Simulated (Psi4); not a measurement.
# CBrClF2 (SMILES FC(F)(Cl)Br) at HF/STO-3G

Aim: the vertical singlet–triplet gap of CBrClF2 at HF/STO-3G, from 2 runs. 

The calculation is run with Psi4 1.11.

1 further run of the same task is left out (set aside as unsound or not needed).

## (1) The molecule

CBrClF2 has 5 atoms, charge 0, and is taken as a singlet. SMILES: `FC(F)(Cl)Br`. The coordinates come from a PBE0-D4/def2-TZVP relaxation.

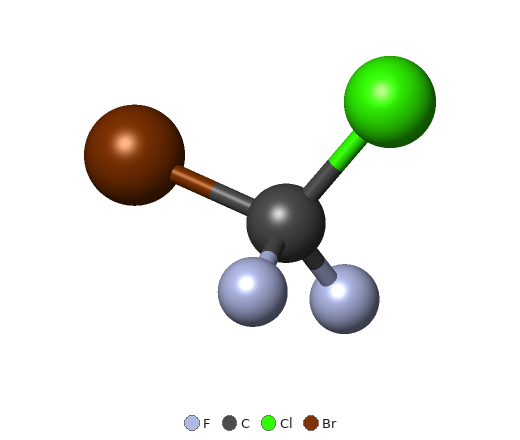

The structure, seen from a chosen angle (fluorine light blue, carbon dark grey, chlorine green, bromine brown).

## (2) A single-point energy at HF/STO-3G

cbrclf2.py

```python
import psi4

psi4.set_memory(1600000000)
psi4.set_num_threads(1)
psi4.set_output_file('psi4.out', False)

m = psi4.geometry("""
0 1
F     -1.109500     0.024800     0.813100
C     -0.019800    -0.087100     0.067100
F      0.823600    -0.897500     0.690400
Cl    -0.444800    -0.770600    -1.492300
Br     0.800400     1.656800    -0.119700
symmetry c1
""")

psi4.set_options({
    'basis': 'STO-3G',
    'reference': 'rhf',
    'puream': True,
    'e_convergence': 1e-09,
    'd_convergence': 1e-08,
    'scf_type': 'pk',
})

result, w = psi4.energy('scf', molecule=m, return_wfn=True)
psi4.oeprop(w, 'DIPOLE', 'WIBERG_LOWDIN_INDICES', 'LOWDIN_CHARGES', title='SCF')
print(f'scf energy: {result:.10f} Eh')
```

Run with:

```bash
$ python cbrclf2.py
```

psi4.out (excerpt; [...] marks lines left out):

```text
[...]
  Running in c1 symmetry.
[...]
  Nuclear repulsion =  442.820372606115598
[...]
  Multiplicity = 1
[...]
  Nalpha       = 38
  Nbeta        = 38
[...]
    Number of basis functions: 42
[...]
   @RHF iter   1: -3232.36937000767102   -2.26798e+00   1.61370e-02 ADIIS/DIIS
[...]
   @RHF iter  10: -3232.71896776224503   -1.81899e-12   3.40908e-09 DIIS
[...]
    Orbital Energies [Eh]
    ---------------------
    Doubly Occupied:
       1A   -484.520524     2A   -103.742492     3A    -63.246395
       4A    -57.796650     5A    -57.794105     6A    -57.794105
       7A    -26.044897     8A    -26.044734     9A    -11.326170
      10A    -10.424501    11A     -9.191506    12A     -7.868922
      13A     -7.862634    14A     -7.862611    15A     -6.943729
      16A     -6.929714    17A     -6.929697    18A     -2.300868
      19A     -2.295743    20A     -2.295733    21A     -2.281781
      22A     -2.281781    23A     -1.646920    24A     -1.568492
      25A     -1.108434    26A     -0.956294    27A     -0.803246
      28A     -0.694444    29A     -0.682276    30A     -0.662015
      31A     -0.564845    32A     -0.528242    33A     -0.509268
      34A     -0.445603    35A     -0.435589    36A     -0.404192
[...]
  @RHF Final Energy: -3232.71896776224503
   => Energetics <=
    Nuclear Repulsion Energy =            442.8203726061155976
    One-Electron Energy =               -5400.0700977779542882
    Two-Electron Energy =                1724.5307574095936616
    Total Energy =                      -3232.7189677622450290
[...]
 Multipole Moments:
 ------------------------------------------------------------------------------------
     Multipole            Electronic (a.u.)      Nuclear  (a.u.)        Total (a.u.)
 ------------------------------------------------------------------------------------
 L = 1.  Multiply by 2.5417464519 to convert [e a0] to [Debye]
 Dipole X            :          3.2523544           -3.1939922            0.0583622
 Dipole Y            :          6.6037094           -6.5277721            0.0759373
 Dipole Z            :          1.6040093           -1.2539933            0.3500160
 Magnitude           :                                                    0.3628827
[...]
```

On the terminal:

```text
scf energy: -3232.7189677622 Eh
```

Wall time 1.5 s (1 thread of Intel Xeon Platinum 8488C (Sapphire Rapids), shared host); peak memory 0.2 GiB.

## (3) The triplet, same level

job.in

```
memory 1600 MB

molecule {
  0 3
  F     -1.109500     0.024800     0.813100
  C     -0.019800    -0.087100     0.067100
  F      0.823600    -0.897500     0.690400
  Cl    -0.444800    -0.770600    -1.492300
  Br     0.800400     1.656800    -0.119700
  symmetry c1
}

set reference uhf
set puream true
set e_convergence 1e-09
set d_convergence 1e-08
set scf_type pk
set maxiter 200

energy_value, wavefunction = energy("hf/STO-3G", return_wfn=True)
oeprop(wavefunction, "LOWDIN_CHARGES", "DIPOLE", "WIBERG_LOWDIN_INDICES")
print_variables()
```

Run with:

```bash
$ psi4 -i job.in -o job.out -n 1
```

job.out (excerpt; [...] marks lines left out):

```text
[...]
  Running in c1 symmetry.
[...]
  Nuclear repulsion =  442.820372606115598
[...]
  Multiplicity = 3
[...]
  Nalpha       = 39
  Nbeta        = 37
[...]
    Number of basis functions: 42
[...]
   @UHF iter   1: -3232.25180263375114   -2.15041e+00   1.01906e-02 DIIS/ADIIS
[...]
   @UHF iter  18: -3232.49115569376499   -2.72848e-12   7.76542e-09 DIIS
[...]
   @S^2 Observed:                2.003263665E+00
[...]
    Orbital Energies [Eh]
    ---------------------
    Alpha Occupied:
       1A   -484.603361     2A   -103.656441     3A    -63.327880
       4A    -57.880864     5A    -57.876484     6A    -57.874217
       7A    -25.972006     8A    -25.971841     9A    -11.180745
      10A    -10.345332    11A     -9.274166    12A     -7.790608
      13A     -7.783750    14A     -7.783328    15A     -7.031425
      16A     -7.016393    17A     -7.006888    18A     -2.381790
      19A     -2.378859    20A     -2.373576    21A     -2.362733
      22A     -2.362500    23A     -1.591113    24A     -1.512103
      25A     -1.075457    26A     -0.999000    27A     -0.793396
      28A     -0.678647    29A     -0.640632    30A     -0.631088
      31A     -0.516717    32A     -0.511811    33A     -0.474140
      34A     -0.473104    35A     -0.431559    36A     -0.419292
[...]
  @UHF Final Energy: -3232.49115569376499
   => Energetics <=
    Nuclear Repulsion Energy =            442.8203726061155976
    One-Electron Energy =               -5400.1097657042591891
    Two-Electron Energy =                1724.7982374043790514
    Total Energy =                      -3232.4911556937645400
  UHF NO Occupations:
  HONO-2 :   37  A 1.9992775
  HONO-1 :   38  A 1.0000000
[...]
 Multipole Moments:
 ------------------------------------------------------------------------------------
     Multipole            Electronic (a.u.)      Nuclear  (a.u.)        Total (a.u.)
 ------------------------------------------------------------------------------------
 L = 1.  Multiply by 2.5417464519 to convert [e a0] to [Debye]
 Dipole X            :          3.7911874           -3.1939922            0.5971952
 Dipole Y            :          7.7107622           -6.5277721            1.1829901
 Dipole Z            :          1.7717265           -1.2539933            0.5177332
 Magnitude           :                                                    1.4227281
[...]
```

Run time: 1.6 s. Hardware: 1 thread of Intel Xeon Platinum 8488C (Sapphire Rapids), shared host; peak memory 0.2 GiB.

## (4) Results

At HF/STO-3G:

| quantity | value |
| --- | --- |
| singlet: total energy | -3232.71897 Eh |
| singlet: dipole moment | 0.92 D |
| singlet: HOMO energy | -9.65 eV |
| singlet: LUMO energy | 7.17 eV |
| singlet: HOMO–LUMO gap | 16.82 eV |
| triplet: total energy | -3232.49116 Eh |
| triplet: dipole moment | 3.62 D |
| triplet: HOMO energy (highest over α and β) | -3.66 eV |
| triplet: LUMO energy (lowest over α and β) | 0.63 eV |
| triplet: ⟨S²⟩ | 2.003 |
| vertical energy of the triplet above the singlet | 6.199 eV |

In words: At this shape the triplet lies 6.20 eV (143 kcal/mol) above the singlet. In a minimal basis such a difference can be off by several eV, whatever the method.
